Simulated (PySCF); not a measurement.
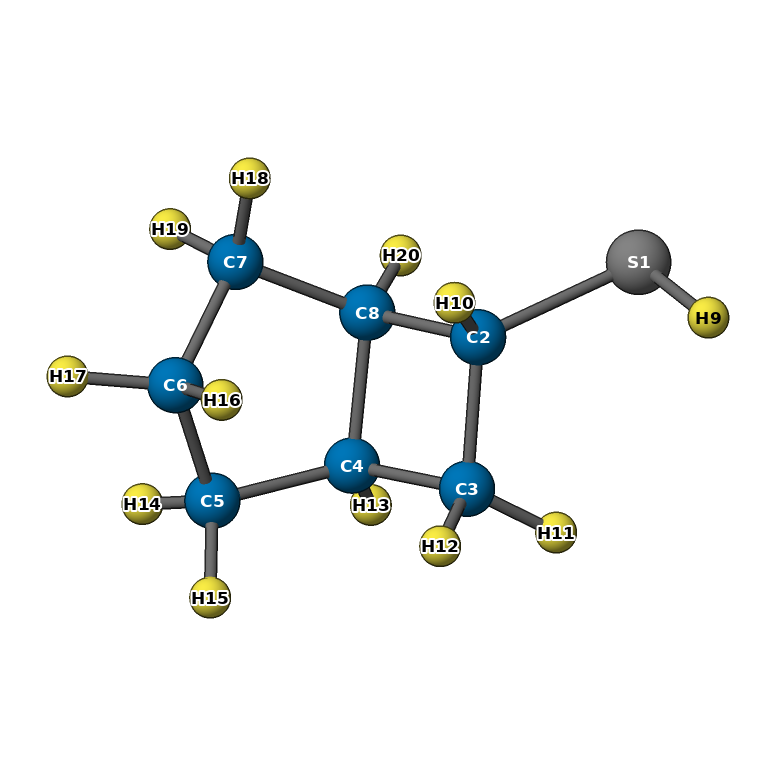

The questions are on isotropic NMR shieldings of the C atoms. The computed structure is the end point of a GFN2-xTB optimisation. No frequency run is at hand to confirm it as a minimum. Properties computed with GIAO PBE0/pcSseg-1 NMR shielding, non-relativistic, gas phase (PySCF 2.14.0).

List the isotropic NMR shieldings of the C atoms.

```csv
atom,σ (ppm)
C2,146.6
C3,146.0
C4,152.4
C5,150.8
C6,159.6
C7,150.7
C8,141.1
```

The PBE0/pcSseg-1 NMR shielding run behind this (20 atoms in its input) took 36 s of wall time on one thread (processor not recorded).
